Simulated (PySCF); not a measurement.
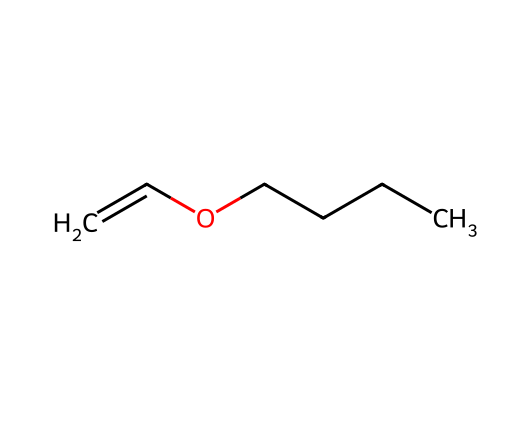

The computed structure is the end point of a GFN2-xTB optimisation. No frequency run is at hand to confirm it as a minimum. Level of theory: B3LYP/def2-SVPD, gas phase (PySCF 2.14.0). Excitations: vertical, linear response.

What does the calculation give?

The species is C6H12O (`C=COCCCC`).
- dipole moment: 1.12 D
- HOMO energy (Kohn–Sham orbital): −6.52 eV
- LUMO energy (Kohn–Sham orbital): 0.45 eV
- HOMO–LUMO gap: 6.97 eV
- mean static polarisability: 80.5 bohr³
- lowest vertical singlet excitation: 6.21 eV
- its oscillator strength: 0.034
- brightest of the 8 lowest singlets: 7.09 eV
- its oscillator strength: 0.32

Cost: the TDDFT B3LYP/def2-SVPD run behind this (19 atoms in its input) took 41 s of wall time on one thread (processor not recorded).
